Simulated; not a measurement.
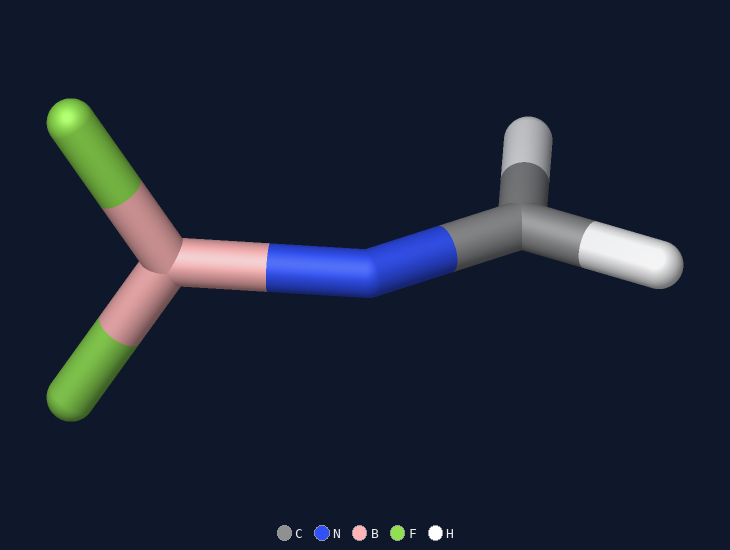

The geometry was computed by an optimisation with PBE0-D4/def2-TZVP. Program: an electronic-structure code.

Tabulate HOMO energy (eV), HOMO–LUMO gap (eV), dipole (D) at these levels: B3LYP-D4/def2-TZVPP; PBE-D4/def2-TZVPP; r2SCAN-D4/def2-TZVPP; ωB97M-V/def2-TZVPP.

| level | HOMO energy (eV) | HOMO–LUMO gap (eV) | dipole (D) |
| --- | --- | --- | --- |
| B3LYP-D4/def2-TZVPP | −7.75 | 6.10 | 2.86 |
| PBE-D4/def2-TZVPP | −6.52 | 4.00 | 2.70 |
| r2SCAN-D4/def2-TZVPP | −6.79 | 4.51 | 2.78 |
| ωB97M-V/def2-TZVPP | −10.28 | 11.21 | 2.87 |

Timing: 4 timed runs behind this (inputs of 7 atoms) took 1.9 to 8.5 s of wall time each, on 2 threads of Arm Neoverse V2. The hosts were shared with other jobs. The program was a development build.
